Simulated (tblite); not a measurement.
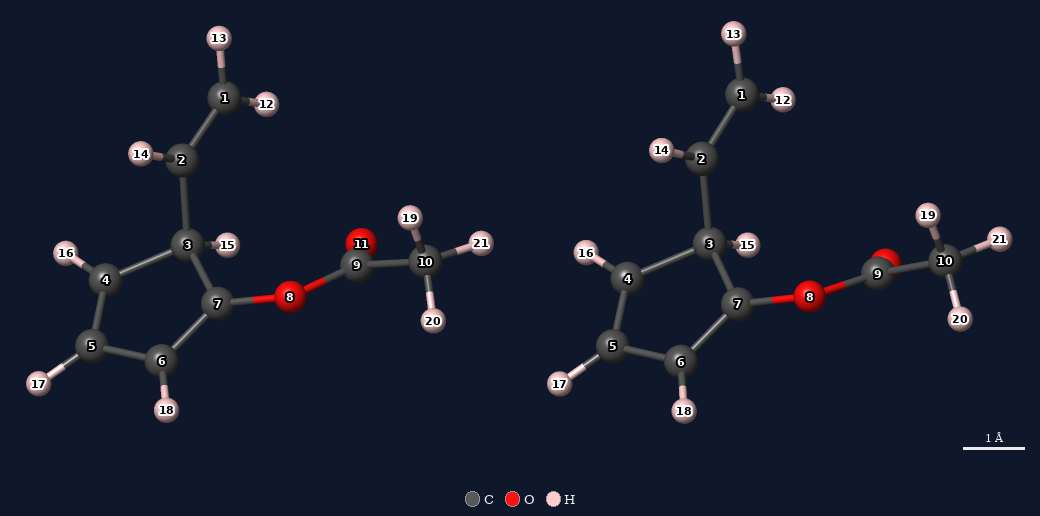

Two geometries of C9H10O2, drawn at one scale. One is the start of a relaxation, the other its converged end. The picture is a ball-and-stick view, seen at a tilt.

Method: GFN2-xTB geometry optimisation, gas phase in tblite 0.8.0. 

### Which of the two is the end point?

The left one is the relaxed one. The energy falls by 0.162 eV in 57 geometry steps. The atom that moves furthest after the best rigid fit is O11 (0.35 Å). By element the largest moves are O 0.35 Å, C 0.14 Å, H 0.12 Å. Some distances before and after: C7–O8 1.403 → 1.373 Å, C9–O11 1.230 → 1.201 Å, C1–H13 1.100 → 1.077 Å, O8–C9 1.365 → 1.346 Å. Bond angles that change, for instance: C7–O8–C9 116.9° → 121.9°, C4–C3–H15 107.5° → 111.7°, C2–C3–C7 113.6° → 110.9°.

Timing: the GFN2-xTB geometry optimisation behind this (21 atoms in its input) needed 0.95 s (wall time) on 2 threads of Intel Xeon Platinum 8259CL, with a peak memory of 0.18 GiB. The host was shared with other jobs, which can slow a run.
